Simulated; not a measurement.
C$_{4}$H$_{9}$Cl: single-point calculation

System: C$_{4}$H$_{9}$Cl.
Method: CCSD(T)/cc-pVDZ, RHF.

A bond length was changed on purpose from its optimised value.

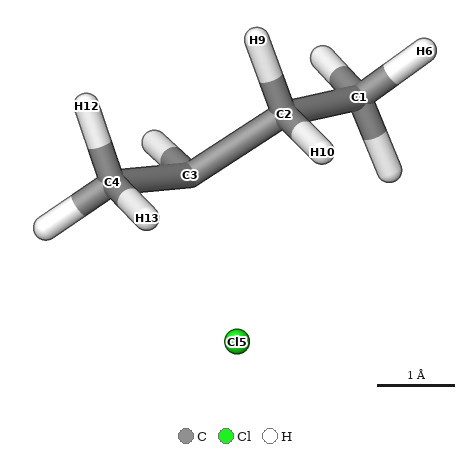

*The input geometry (stick view, seen at a tilt; atoms are numbered from 1 in the order of the input). Sticks are drawn by distance; a stretched bond gets none, so the picture shows separate pieces.*

## The input
```yaml
crystal:
  periodic: [false, false, false]
  atoms:
    - {symbol: C, position_ang: [-0.898647, 1.553285, 0.876171]}
    - {symbol: C, position_ang: [0.151953, 0.463785, 0.970461]}
    - {symbol: C, position_ang: [-0.122047, -0.751415, 0.107611]}
    - {symbol: C, position_ang: [0.878033, -1.863825, 0.315781]}
    - {symbol: Cl, position_ang: [-0.120760, -0.144680, -2.159400]}
    - {symbol: H, position_ang: [-0.660277, 2.382105, 1.545641]}
    - {symbol: H, position_ang: [-0.965437, 1.946775, -0.139419]}
    - {symbol: H, position_ang: [-1.885837, 1.173485, 1.154001]}
    - {symbol: H, position_ang: [0.221833, 0.105065, 2.004651]}
    - {symbol: H, position_ang: [1.139373, 0.859565, 0.711351]}
    - {symbol: H, position_ang: [-1.137017, -1.113575, 0.287451]}
    - {symbol: H, position_ang: [0.844963, -2.196635, 1.357281]}
    - {symbol: H, position_ang: [1.890213, -1.517285, 0.096891]}
    - {symbol: H, position_ang: [0.659783, -2.716975, -0.326999]}
basis:
  gaussian:
    orbitals: cc-pVDZ
correlation:
  method: ccsd_t
  frozen_orbitals: {C: 1, Cl: 5, H: 0}
accuracy: high
scf:
  omitted_lower_state_checks: [cluster_reference, increment]
```

Machine: 1 thread of Intel Xeon (Sapphire Rapids), 32 GiB of memory available, shared host.

Launched with:
```bash
dft run job.yaml --threads 1 --pin off --max-ram 3480MiB --events-out events.jsonl --progress --plain --runs-dir runs
```

## Log
```
Functional definition: HF
  name "HF"
  exchange = exact_x
  correlation = 0
these checks for a lower state are left out or cut short: cluster_reference, increment
2953 factors; integrals over basis functions are off by at most 4.1e-9 eV
mean field evaluation 1: about -16764.1694 eV, gradient 3.1e1 eV
mean field evaluation 2: about -16764.3378 eV, gradient 3.1e1 eV
mean field evaluation 4: about -16767.3605 eV, gradient 4.0e0 eV
mean field evaluation 8: about -16767.4201 eV, gradient 3.8e-4 eV
mean field -16767.42013569 eV, -616.1913246210 hartree, gradient 9.2e-8 eV, S^2 0.000000; 0 other end points of the search recorded, 0 dependent functions left out
9 core orbitals not correlated: weight in the atoms' cores, before any rotation towards them, 1.000 or more for the frozen orbitals, at most 0.000 for the correlated occupied ones
reference -16767.42013569 eV, -616.1913246210 hartree; 16, 16 occupied and 94, 94 virtual orbitals, 2953 factors
second order -19.38758518 eV of doubles, -0.00000000 eV of singles
cycle   1  -20.61737561 eV  change    -1.2e0 eV  update   1.1e-1
cycle   2  -21.15156226 eV  change   -5.3e-1 eV  update   3.7e-2
cycle   3  -21.32700254 eV  change   -1.8e-1 eV  update   2.6e-2
cycle   4  -21.32637265 eV  change    6.3e-4 eV  update   9.2e-3
cycle   5  -21.32295453 eV  change    3.4e-3 eV  update   3.5e-3
cycle   6  -21.32282191 eV  change    1.3e-4 eV  update   9.5e-4
cycle   7  -21.32254733 eV  change    2.7e-4 eV  update   3.5e-4
cycle   8  -21.32260165 eV  change   -5.4e-5 eV  update   1.0e-4
cycle   9  -21.32263185 eV  change   -3.0e-5 eV  update   4.1e-5
cycle  10  -21.32261960 eV  change    1.2e-5 eV  update   1.9e-5
cycle  11  -21.32263032 eV  change   -1.1e-5 eV  update   1.0e-5
cycle  12  -21.32263975 eV  change   -9.4e-6 eV  update   5.6e-6
cycle  13  -21.32263904 eV  change    7.2e-7 eV  update   3.0e-6
cycle  14  -21.32263737 eV  change    1.7e-6 eV  update   1.0e-6
cycle  15  -21.32263624 eV  change    1.1e-6 eV  update   4.2e-7
cycle  16  -21.32263628 eV  change   -4.1e-8 eV  update   1.3e-7
cycle  17  -21.32263642 eV  change   -1.4e-7 eV  update   7.2e-8
cycle  18  -21.32263642 eV  change  -7.4e-10 eV  update   3.9e-8
cycle  19  -21.32263610 eV  change    3.2e-7 eV  update   1.4e-7
cycle  20  -21.32263611 eV  change   -9.3e-9 eV  update   3.1e-8
cycle  21  -21.32263611 eV  change   -4.4e-9 eV  update   9.2e-9
cycle  22  -21.32263611 eV  change  -6.9e-10 eV  update   3.2e-9
perturbative correction -0.68326242 eV, -0.0251094308 hartree
Total energy: -16789.42603422 eV, -617.0000264760 hartree
Checks for a lower state left out: cluster_reference, increment
```

## Results in brief

| quantity | value |
| --- | --- |
| outcome | converged |
| total energy | −617.000026 hartree |
| SCF energy | −616.191325 hartree |
| MP2 energy | −616.903805 hartree |
| CCSD energy | −616.974917 hartree |
| correlation energy | −0.808702 hartree |
| (T) correction | −0.025109 hartree |
| basis functions | 119 |
| T1 diagnostic | 0.017 |
| SCF solution under orbital rotations | stable |
| wall time | 63 s |
| peak memory | 1.3 GiB |
